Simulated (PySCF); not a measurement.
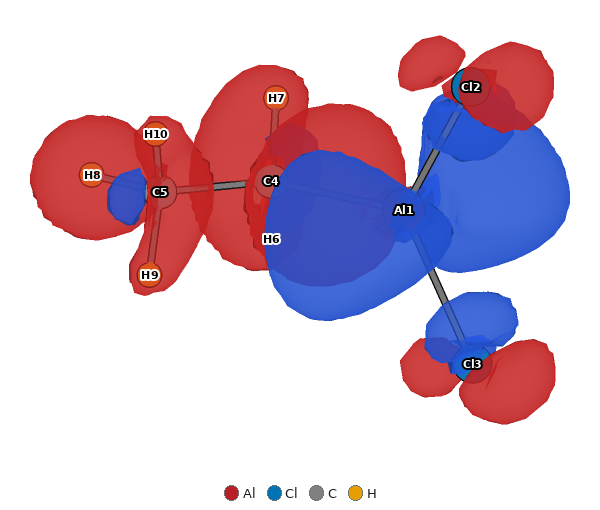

*AlCl2Et (C2H5AlCl2). Unrelaxed difference density of S₃ less the ground state (TDA singlet states), ±0.015 e/Å³; blue: gain, red: loss.*

Computed with PySCF, PBE0/def2-SVP, geometry: GFN2-xTB. No frequency check shows the geometry to be a minimum. GFN2-xTB bond lengths at metals and heavier atoms can be off by up to 0.1 Å and shapes distorted, which carries into these values. Without diffuse functions Rydberg states are missing, so the states' numbers hold for this basis only.

### How does the charge move on excitation?

0.73 e is displaced in all, of which about 0.4 e passes between atoms: C4 (0.26 e) and C5 (0.06 e) lose electrons and Al1 (0.33 e) gains them. The state: 6.97 eV (178 nm), f = 0.184 (bright); the leading pair carries 97 %; hole on C4 (35 %), Al1 (17 %) and Cl2 and Cl3 (10 % each), electron on Al1 (49 %), Cl2 and Cl3 (13 % each) and C4 (10 %); their centroids lie 1.2 Å apart; S₂ lies within 0.1 eV of it.

Run time: 72 s on 1 thread of Intel(R) Xeon(R) 6975P-C (Granite Rapids), with other jobs on the host, peak memory 0.61 GiB.
